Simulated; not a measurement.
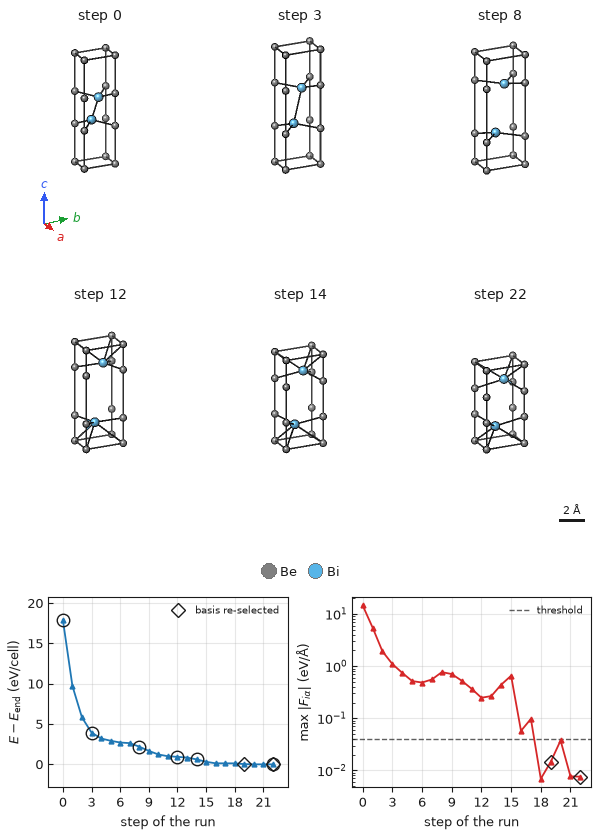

Frames of a relaxation of a crystal of Be$_{3}$Bi$_{2}$ (a generated structure, set up in P-3m1) (coarse preliminary run), marked on the history of the run. Style: ball-and-stick. Shown: the cell of the calculation, slightly off an axis.

Level of theory: DFT PBE, scalar-relativistic, plane waves, PAW. (plane-wave cutoff 420 eV; k-point mesh 6 × 6 × 2; occupations gaussian; smearing width 0.1 eV; no spin polarisation; cell and atoms relaxed; force threshold 0.04 eV/Å; at most 70 steps)

What happens along the run?

Answer. The energy falls by 17.931 eV per cell of the calculation in 20 accepted moves (22 points after the start). The largest force component goes from 15 to 0.0076 eV/Å. The pressure goes from 80.02 to 0.01 GPa. The SCF was repeated twice at an unchanged geometry on a basis and grid sized afresh for the cell, which shifted the energy by 93.8 meV per cell of the calculation at most. The largest moves relative to the cell, 1.18 Å, are those of Bi atoms. By element the largest moves are Bi 1.18 Å, Be 0.09 Å. The volume changes by +9.5 %, with a = b 3.427 → 4.210 Å (+22.8 %), c 8.978 → 6.514 Å (−27.4 %). Among the contacts that change: Bi–Bi 2.492 → 4.232 Å, Be–Bi 4.223 → 2.870 Å, Be–Be 3.151 → 2.193 Å, Bi–Bi 3.427 → 4.210 Å. New near contacts form: Be–Be (3.15 → 2.19 Å), Be–Bi (4.22 → 2.87 Å). Near contacts open: Bi–Bi (2.49 → 4.23 Å). The space group stays P-3m1 (No. 164). Energy changes below include the shifts from bases selected anew. From step 0 to 3: Bi atoms move most (0.48 Å), volume +35.4 %, energy −13.983 eV per cell of the calculation. From step 3 to 8: Bi atoms move most (0.58 Å), volume +15.8 %, energy −1.752 eV per cell of the calculation. From step 8 to 12: Bi atoms move most (0.63 Å), volume −16.6 %, energy −1.265 eV per cell of the calculation. From step 12 to 14: Be atoms move most (0.32 Å), volume −10.3 %, energy −0.309 eV per cell of the calculation. From step 14 to 22: Be atoms move most (0.24 Å), volume −6.6 %, energy −0.623 eV per cell of the calculation.

Run time: the PBE cell relaxation behind this (5 atoms in its input) took 39 s of wall time on one thread of Arm Neoverse V2, with a peak memory of 0.35 GiB. Launch command: `dft run input.yaml --threads 1 --pin off --max-ram 2560MiB --backend cpu --events-out ev --progress --plain --runs-dir out`. The host was shared, and the program was a development build.
